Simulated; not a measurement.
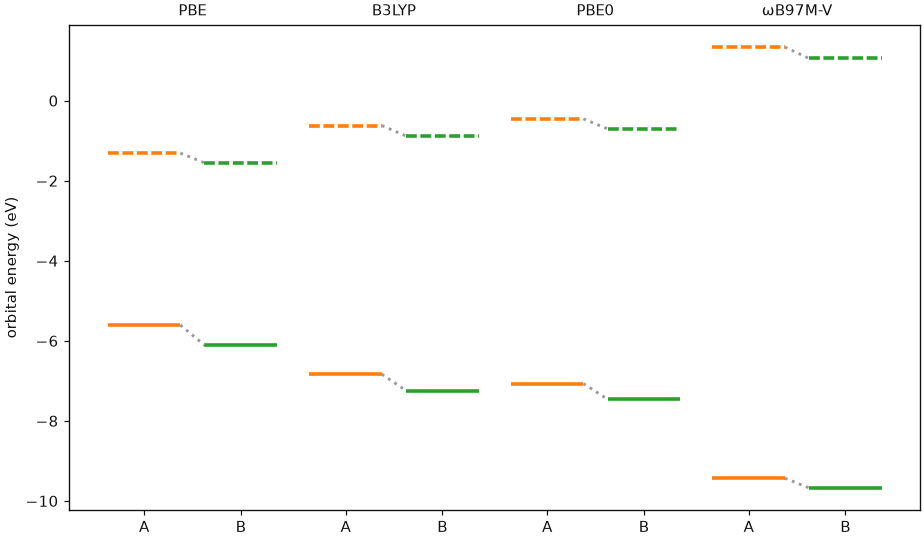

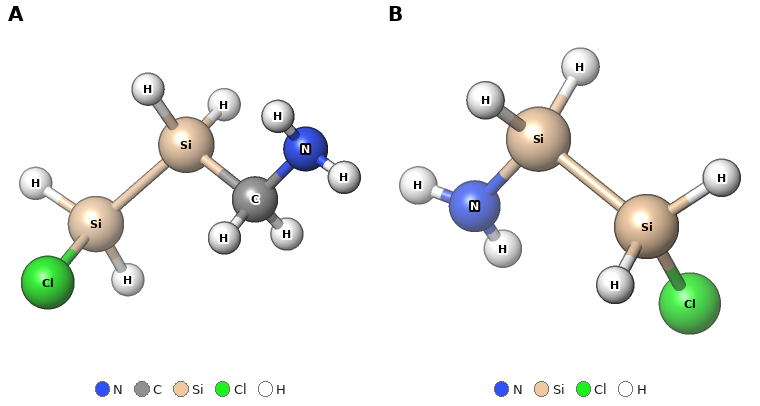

One change: A, CH₈ClNSi₂ (SMILES NC[SiH2][SiH2]Cl), becomes B, Si₂NH₆Cl (SMILES N[SiH2][SiH2]Cl). CH₄N (bound through C) on Si is replaced by NH₂. HOMO (solid) and LUMO (dashed) computed in def2-TZVPP at PBE0-D4/def2-TZVP geometries, both minima by their frequencies, gas phase. Empty levels above zero depend strongly on the basis.

What does the change do to HOMO and LUMO?

PBE: the HOMO falls by 0.50 eV, the LUMO falls by 0.24 eV, and the separation goes from 4.30 to 4.56 eV. B3LYP: the HOMO falls by 0.41 eV, the LUMO falls by 0.26 eV, and the separation goes from 6.21 to 6.36 eV. PBE0: the HOMO falls by 0.39 eV, the LUMO falls by 0.25 eV, and the separation goes from 6.61 to 6.76 eV. ωB97M-V: the HOMO falls by 0.24 eV, the LUMO falls by 0.29 eV, and the separation goes from 10.77 to 10.73 eV.

Do the functionals agree on the effect?

They agree on the direction for both levels; the HOMO shift lies between −0.50 and −0.24 eV and the LUMO shift between −0.29 and −0.24 eV, while the separations themselves differ by up to 6.5 eV between functionals.

Known limits of this run: one conformer of each flexible molecule.
